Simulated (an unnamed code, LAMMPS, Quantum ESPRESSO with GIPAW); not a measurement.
# Melt-quench, DFT and GIPAW on a model aluminophosphate glass, part 3 of 3

LAMMPS, the unnamed code and Quantum ESPRESSO with GIPAW; PBEsol.

So far. Step 3 (Electric field gradients): The largest coupling is 14.9 MHz, on Al13 (Al[5]).

## 5. Shieldings

Level of this step: DFT, PBEsol, plane-wave PAW (pslibrary 1.0.0 recipes), scalar-relativistic, GIPAW shieldings (Quantum ESPRESSO with GIPAW).

Linear response to a magnetic field of long wavelength gives the induced current, and from it the shielding tensor of every atom at once.

File nmr.in:

```
&inputgipaw
  job = 'nmr'
  prefix = 'x'
  tmp_dir = './tmp/'
  restart_mode = 'from_scratch'
  verbosity = 'low'
  q_gipaw = 0.01
  spline_ps = .true.
  conv_threshold = 1.0d-12
  use_nmr_macroscopic_shape = .false.
  pawproj(1) = .true.
  pawproj(2) = .true.
  pawproj(3) = .true.
  pawproj(4) = .true.
/
```

The run is started by

```bash
> mpirun -np 4 gipaw.x -in nmr.in > nmr.out
```

The log of the run:

```text
[banner, memory and clock lines left out]
[a note of our patched build left out]

     Parallelizing q-star over 1 images

     IMPORTANT: XC functional enforced from input :
     Exchange-correlation= PBESOL
                           (   1   4  10   8   0   0   0)
     Any further DFT definition will be discarded
     Please, verify this is what you really want

     Check: negative core charge=   -0.000003
[...]
projs nearly linearly dependent: l=0  n1,n2= 1, 2  s=  0.99168239
[...]
alpha_pv=     76.9173 eV

     spline_ps is .false., expect some extrapolation errors

     q-space interpolation up to    60.00 Rydberg

     GIPAW job: nmr
     NMR macroscopic correction: no
[...]
Computing the magnetic susceptibility     isolve=0    ethr=  0.1000E-11
     Starting from scratch
     k-point #    1 of     1      pool #  1

     End of magnetic susceptibility calculation

     f-sum rule (1st term):
          -267.7113          0.0567          0.1581
             0.0564       -267.7348          0.0837
             0.1555          0.0859       -267.7243

     f-sum rule (2nd term):
            -6.6877          0.0091         -0.0034
             0.0096         -6.6958          0.0155
            -0.0043          0.0167         -6.6802

     f-sum rule (should be  -274.3933):
          -274.3990          0.0658          0.1547
             0.0661       -274.4306          0.0992
             0.1512          0.1026       -274.4045

[... susceptibilities left out ...]
     Contributions to the NMR chemical shifts: -------------------------------

     Macroscopic shape contribution in ppm:                    0.00
             0.0000          0.0000          0.0000
             0.0000          0.0000          0.0000
             0.0000          0.0000          0.0000

     Core contribution in ppm:

     Atom  1  P   pos: (  0.502061  1.019441  0.570107)  core sigma:         907.87
     Atom  2  P   pos: (  0.528584  0.221596  0.096478)  core sigma:         907.87
     Atom  3  P   pos: (  0.350009  0.482985  0.567305)  core sigma:         907.87
     Atom  4  P   pos: (  0.130526  0.907966  0.114329)  core sigma:         907.87
     Atom  5  P   pos: (  0.946073  0.338338  0.485488)  core sigma:         907.87
     Atom  6  P   pos: (  0.552861  0.749683  1.013289)  core sigma:         907.87
     Atom  7  P   pos: (  1.044865  0.468606  0.983266)  core sigma:         907.87
     Atom  8  P   pos: (  0.726578  0.786667  0.453215)  core sigma:         907.87
     Atom  9  Al  pos: (  0.740532  0.477048  0.218942)  core sigma:         765.91
     Atom 10  Al  pos: (  0.271019  0.586950  0.204209)  core sigma:         765.91
     Atom 11  Al  pos: (  0.776192  0.991864  0.169921)  core sigma:         765.91
     Atom 12  Al  pos: (  1.018788  0.677270  0.665623)  core sigma:         765.91
     Atom 13  Al  pos: (  0.270793  0.817764  0.777077)  core sigma:         765.91
     Atom 14  Al  pos: (  0.233753  0.101870  0.290015)  core sigma:         765.91
     Atom 15  Ca  pos: (  0.894156  1.079900  0.753171)  core sigma:        1264.01
     Atom 16  Ca  pos: (  0.704350  0.454709  0.766362)  core sigma:        1264.01
     Atom 17  Ca  pos: (  0.295243  0.146766  0.828506)  core sigma:        1264.01
     Atom 18  O   pos: (  0.546310  0.267500  0.908793)  core sigma:         270.50
     Atom 19  O   pos: (  0.211688  0.466837  0.040593)  core sigma:         270.50
     Atom 20  O   pos: (  0.810111  0.930068  0.369749)  core sigma:         270.50
     Atom 21  O   pos: (  0.644789  0.886252  0.045086)  core sigma:         270.50
     Atom 22  O   pos: (  0.796909  0.343060  0.378941)  core sigma:         270.50
[...]
Atom 49  O   pos: (  0.711912  0.653975  0.333401)  core sigma:         270.50

     Bare contribution in ppm:

     Atom  1  P   pos: (  0.502061  1.019441  0.570107)  bare sigma:         -40.28
[...]
Atom 25  O   pos: (  0.181053  1.024198  0.245347)  Total sigma:         174.38
[...]
O      25    anisotropy:     84.73    eta:    0.1600
[...]
Atom 26  O   pos: (  0.807260  0.747474  0.611867)  Total sigma:         146.63
[...]
O      26    anisotropy:     41.88    eta:    0.2611
[...]
Atom 27  O   pos: (  0.438494  0.704344  0.158711)  Total sigma:         158.29
[...]
O      27    anisotropy:     67.77    eta:    0.3417
[...]
Atom 28  O   pos: (  1.070300  0.295342  0.936648)  Total sigma:          90.57
[...]
O      28    anisotropy:     95.80    eta:    0.0956
[...]
Atom 29  O   pos: (  0.954181  1.006108  0.054263)  Total sigma:         157.08
[...]
O      29    anisotropy:     73.42    eta:    0.4062
[...]
Atom 30  O   pos: (  0.352778  0.160690  0.120882)  Total sigma:         154.72
[...]
O      30    anisotropy:     39.10    eta:    0.7318
[...]
Atom 31  O   pos: (  0.932903  0.457029  0.130896)  Total sigma:         151.51
[...]
O      31    anisotropy:     68.09    eta:    0.2903
[...]
Atom 32  O   pos: (  0.299506  0.324096  0.637953)  Total sigma:          95.12
[...]
O      32    anisotropy:    154.72    eta:    0.0464
[...]
Atom 33  O   pos: (  0.525880  0.519062  0.589247)  Total sigma:          87.73
[...]
O      33    anisotropy:    124.07    eta:    0.1632
[...]
Atom 34  O   pos: (  0.548871  0.847935  0.494187)  Total sigma:         109.25
[...]
O      34    anisotropy:     77.24    eta:    0.2462
[...]
Atom 35  O   pos: (  0.649705  0.098306  0.158231)  Total sigma:         164.36
[...]
O      35    anisotropy:     85.99    eta:    0.1375
[...]
Atom 36  O   pos: (  0.061639  0.821348  0.735051)  Total sigma:         100.34
[...]
O      36    anisotropy:    167.65    eta:    0.3000
[...]
Atom 37  O   pos: (  0.899248  0.243864  0.637909)  Total sigma:          97.26
[...]
O      37    anisotropy:    111.76    eta:    0.2594
[...]
Atom 38  O   pos: (  0.550903  0.375391  0.191707)  Total sigma:         145.33
[...]
O      38    anisotropy:     29.83    eta:    0.7708
[...]
Atom 39  O   pos: (  0.675741  0.612215  1.009927)  Total sigma:         117.48
[...]
O      39    anisotropy:     56.25    eta:    0.1014
[...]
Atom 40  O   pos: (  0.347229  0.989612  0.667384)  Total sigma:         148.57
[...]
O      40    anisotropy:     73.94    eta:    0.1774
[...]
Atom 41  O   pos: (  0.237843  0.950440  0.961511)  Total sigma:         137.70
[...]
O      41    anisotropy:     55.87    eta:    0.1998
[...]
Atom 42  O   pos: (  0.991112  0.512803  0.527968)  Total sigma:         145.70
[...]
O      42    anisotropy:    -43.93    eta:    0.9698
[...]
Atom 43  O   pos: (  0.297111  0.497355  0.388750)  Total sigma:         179.33
[...]
O      43    anisotropy:     94.44    eta:    0.2648
[...]
Atom 44  O   pos: (  0.579153 -0.003617  0.647726)  Total sigma:         125.08
[...]
O      44    anisotropy:    112.81    eta:    0.1710
[...]
Atom 45  O   pos: (  0.967891  0.564193  0.841804)  Total sigma:         147.46
[...]
O      45    anisotropy:     57.60    eta:    0.5232
[...]
Atom 46  O   pos: (  0.089698  0.202091  0.399906)  Total sigma:         180.67
[...]
O      46    anisotropy:     97.23    eta:    0.1509
[...]
Atom 47  O   pos: (  0.247502  0.622606  0.654145)  Total sigma:         142.80
[...]
O      47    anisotropy:    127.97    eta:    0.1567
[...]
Atom 48  O   pos: (  0.400110  0.040480  0.404939)  Total sigma:         164.27
[...]
O      48    anisotropy:     93.08    eta:    0.2961
[...]
Atom 49  O   pos: (  0.711912  0.653975  0.333401)  Total sigma:         161.53
[...]
O      49    anisotropy:     63.93    eta:    0.2293
[...]
```

This build of gipaw.x prints that it isn't audited and that its numbers are no references by themselves.

The f-sum rule, a check on cutoff and mesh, is missed by at most 0.037 electrons on its diagonal, or 7.6e-4 an atom. Its off-diagonal terms don't vanish on a single k-point.

## 6. NMR parameters atom by atom

A spectrum shows classes of sites and no single atoms, so each atom is labelled by its neighbours.

The shieldings hold no macroscopic shape term. Neighbours count within bond cut-offs, each next neighbour once, also across a shared edge; Qn counts bridges to any network cation, and angles are those at anions between two network cations; modifiers count anions within a fixed reach (Li 2.6, Na and Ca 3.0, Sr 3.2, Ba 3.4, K 3.45 Å to O), and bonds to H stay out of an anion's mean; (×n) marks like atoms. Qn is a tetrahedron with n bridging anions; a number in brackets is a coordination number. C_Q is for 27Al, 17O and 43Ca.

```tsv
atom	surroundings	further	mean bond (Å)	bridge angle (°)	σ_iso (ppm)	span (ppm)	C_Q (MHz)	η_Q
P1	Q3	next 2 Al, 1 P	1.546	134	298.0	157.6	-	-
P2	Q3	next 3 Al	1.540	135	289.0	64.7	-	-
P3	Q2	next 3 Al (an anion bridges three)	1.550	157	302.0	148.7	-	-
P4	Q4	next 4 Al	1.543	135	289.2	42.5	-	-
P5	Q3	next 3 Al	1.544	153	300.9	50.9	-	-
P6	Q4	next 4 Al	1.540	135	291.1	34.6	-	-
P7	Q3	next 3 Al	1.542	143	298.6	98.6	-	-
P8	Q4	next 3 Al, 1 P	1.544	137	303.2	122.3	-	-
Al9	Al[5]	next 5 P	1.832	139	531.2	47.1	3.86	0.63
Al10	Al[4]	next 4 P	1.758	140	511.8	53.9	7.82	0.86
Al11	Al[4]	next 4 P	1.753	136	498.9	13.4	2.41	0.10
Al12	Al[5]	next 1 Al, 4 P (an anion bridges three) (a shared edge)	1.843	133	521.3	61.8	-13.05	0.24
Al13	Al[5]	next 1 Al, 4 P (an anion bridges three) (a shared edge)	1.854	127	520.6	78.4	-14.92	0.33
Al14	Al[4]	next 4 P	1.758	151	519.7	40.2	-8.61	0.87
Ca15	Ca[4]	-	2.319	-	1090	204	6.00	0.66
Ca16	Ca[6]	-	2.492	-	1091	103	3.50	0.31
Ca17	Ca[6]	-	2.422	-	1093	58	2.65	0.72
O18	non-bridging P-O	near 2 Ca	1.538	-	94.0	-	-4.94	0.39
O19	bridging Al-O-P	-	1.663	133	166.9	-	-6.46	0.31
O20	bridging Al-O-P	-	1.660	125	158.5	-	-5.97	0.40
O21	bridging Al-O-P	-	1.654	145	178.2	-	-6.53	0.27
O22	bridging Al-O-P	-	1.668	131	141.3	-	-6.12	0.15
O23	bridging Al-O-P	-	1.662	131	154.9	-	-6.47	0.27
O24	bridging Al-O-P	-	1.675	138	154.9	-	-6.39	0.19
O25	bridging Al-O-P	-	1.633	152	174.4	-	-6.69	0.06
O26	bridging Al-O-P	near 1 Ca	1.718	133	146.6	-	-6.00	0.23
O27	bridging Al-O-P	-	1.641	138	158.3	-	-6.30	0.30
O28	non-bridging P-O	near 1 Ca	1.513	-	90.6	-	-5.26	0.20
O29	bridging Al-O-P	near 1 Ca	1.675	127	157.1	-	-6.01	0.62
O30	bridging Al-O-P	near 1 Ca	1.681	135	154.7	-	-6.32	0.43
O31	bridging Al-O-P	-	1.652	154	151.5	-	-6.49	0.38
O32	non-bridging P-O	near 1 Ca	1.512	-	95.1	-	-5.61	0.18
O33	non-bridging P-O	near 1 Ca	1.510	-	87.7	-	-5.42	0.07
O34	bridging P-O-P	-	1.610	126	109.3	-	-8.34	0.52
O35	bridging Al-O-P	-	1.624	146	164.4	-	-6.42	0.17
O36	bridging Al-O-Al	near 1 Ca	1.788	103	100.3	-	1.71	0.53
O37	non-bridging P-O	near 2 Ca	1.548	-	97.3	-	-5.56	0.49
O38	bridging Al-O-P	-	1.666	125	145.3	-	-5.68	0.72
O39	bridging Al-O-P	near 1 Ca	1.768	120	117.5	-	-5.66	0.64
O40	bridging Al-O-P	near 1 Ca	1.683	133	148.6	-	-5.81	0.59
O41	bridging Al-O-P	near 1 Ca	1.729	132	137.7	-	-6.01	0.50
O42	bridging Al-O-P	-	1.676	153	145.7	-	-7.10	0.20
O43	bridging Al-O-P	-	1.643	157	179.3	-	-7.38	0.17
O44	non-bridging P-O	near 1 Ca	1.501	-	125.1	-	-5.27	0.31
O45	bridging Al-O-P	near 1 Ca	1.681	142	147.5	-	-6.40	0.52
O46	bridging Al-O-P	-	1.639	174	180.7	-	-7.67	0.18
O47	O on 3 (AlAlP)	-	1.818	-	142.8	-	-5.72	0.66
O48	bridging Al-O-P	-	1.643	142	164.3	-	-6.49	0.07
O49	bridging Al-O-P	-	1.637	165	161.5	-	-6.98	0.12
```

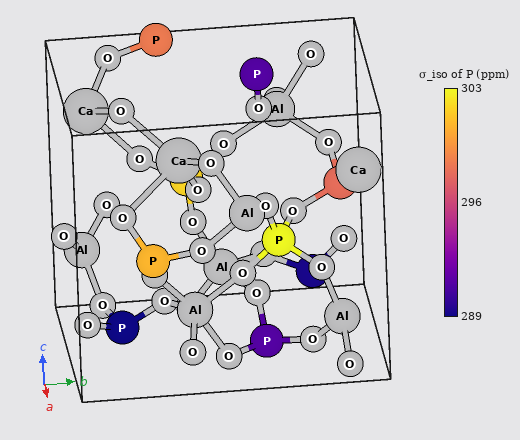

The P atoms coloured by σ_iso. Some periodic images of atoms are drawn too.

Gathered by surroundings (P_Q = |C_Q| (1 + η²/3)^½):

```tsv
nucleus	surroundings	atoms	scale	mean (ppm)	range (ppm)	mean P_Q (MHz)
31P	Q4	3	σ_iso	294.5	289.2 to 303.2	-
31P	Q3	4	σ_iso	296.6	289.0 to 300.9	-
31P	Q2	1	σ_iso	302.0	-	-
27Al	Al[4]	3	σ_iso	510.2	498.9 to 519.7	6.93
27Al	Al[5]	3	σ_iso	524.3	520.6 to 531.2	10.82
17O	non-bridging P-O	6	σ_iso	98.3	87.7 to 125.1	5.43
17O	bridging Al-O-Al	1	σ_iso	100.3	-	1.79
17O	bridging P-O-P	1	σ_iso	109.3	-	8.71
17O	O on 3 (AlAlP)	1	σ_iso	142.8	-	6.13
17O	bridging Al-O-P	23	σ_iso	156.1	117.5 to 180.7	6.55
43Ca	Ca[4]	1	σ_iso	1090	-	6.42
43Ca	Ca[6]	2	σ_iso	1092	1091 to 1093	3.22
```

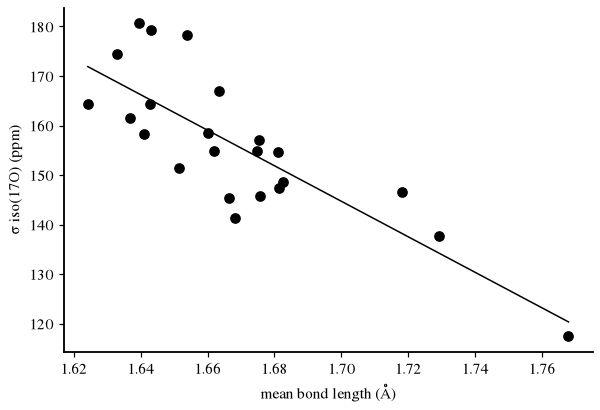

σ_iso of the bridging Al-O-P sites against their mean bond length, with a straight-line fit.

## 7. What came out

```
non-bridging anions per network cation : 0.43
31P in Q4                              : 3 atoms, mean σ_iso 294.5 ppm
31P in Q3                              : 4 atoms, mean σ_iso 296.6 ppm
31P in Q2                              : 1 atom, mean σ_iso 302.0 ppm
27Al, Al with 4 neighbours             : 3 atoms, mean σ_iso 510.2 ppm, mean P_Q 6.93 MHz
27Al, Al with 5 neighbours             : 3 atoms, mean σ_iso 524.3 ppm, mean P_Q 10.82 MHz
17O, non-bridging P-O                  : 6 atoms, mean σ_iso 98.3 ppm, mean P_Q 5.43 MHz
17O, bridging Al-O-Al                  : 1 atom, mean σ_iso 100.3 ppm, mean P_Q 1.79 MHz
17O, bridging P-O-P                    : 1 atom, mean σ_iso 109.3 ppm, mean P_Q 8.71 MHz
17O, O on 3 (AlAlP)                    : 1 atom, mean σ_iso 142.8 ppm, mean P_Q 6.13 MHz
17O, bridging Al-O-P                   : 23 atoms, mean σ_iso 156.1 ppm, mean P_Q 6.55 MHz
43Ca, Ca with 4 neighbours             : 1 atom, mean σ_iso 1090 ppm, mean P_Q 6.42 MHz
43Ca, Ca with 6 neighbours             : 2 atoms, mean σ_iso 1092 ppm, mean P_Q 3.22 MHz
```

The 49 atoms fall into 12 classes of surroundings; 31P covers σ_iso 289.0 to 303.2 ppm over Q4, Q3 and Q2. The mean 31P shift (read from the shieldings) doesn't fall clearly at every step from Q2 to Q4 here (+5.4 and +2.1 ppm per bridge), as the usual order would have it; the next neighbours differ from site to site, which moves the shift too. Higher coordination shields Al: the mean shift (read from the shieldings) drops by 14 ppm for each further neighbour. Non-bridging oxygens have smaller couplings than bridging ones (mean P_Q 5.4 against 6.4 MHz), as their bonds to the modifiers are more ionic. Over the 23 sites of class bridging Al-O-P, σ_iso falls with the mean bond length, by 3.6 ppm for each 0.01 Å (correlation -0.81). The cell shrank by 3.2 % in volume. Not shown: 1 further run without a result: gipaw.x (a loose SCF threshold) reached its time limit. A cell this small, quenched at 20 K/ps, samples local units but gives no reliable shares of them. Strain and the lack of motion tend to raise the couplings of tetrahedral and modifier sites above measured ones. In tests on four oxide crystals this set-up gave field gradients 4 to 9 % above those of a second PAW code at oxygen, and 6 % below at Al in corundum. Semilocal functionals place the empty d states of Ca too low, which deshields neighbouring O and F too much. The response used a single k-point, (¼, ¼, ¼). In tests on three oxide cells of about 25 atoms that left errors of 1 to 3.5 ppm on Si and Al, under 1 ppm on B, Li and H and 5 to 12 ppm on O (r.m.s., against a shifted 2×2×2 mesh); other nuclei were not tested. Spans missed by up to 10 ppm on Si and Al and by tens of ppm on O, so none are given for anions.

[Banner, clock, file and message-heading lines were taken out of the pw.x and gipaw.x logs.]

[Logs are printed without paths, hosts, clocks, repeated set-up lines and the standing remarks that a program may print on its own settings, such as how far it seeks lower states.]

[Hosts, paths, dates, database ids (printed as entryN), source tags and the programs' standing remarks are cut or masked in the printed files.]

[Where a shifted k mesh is named, it is that of the shielding runs; field gradients and relaxations by the unnamed code can have run on the unshifted mesh.]

[This study's Quantum ESPRESSO runs used a patched development version (8.0dev).]
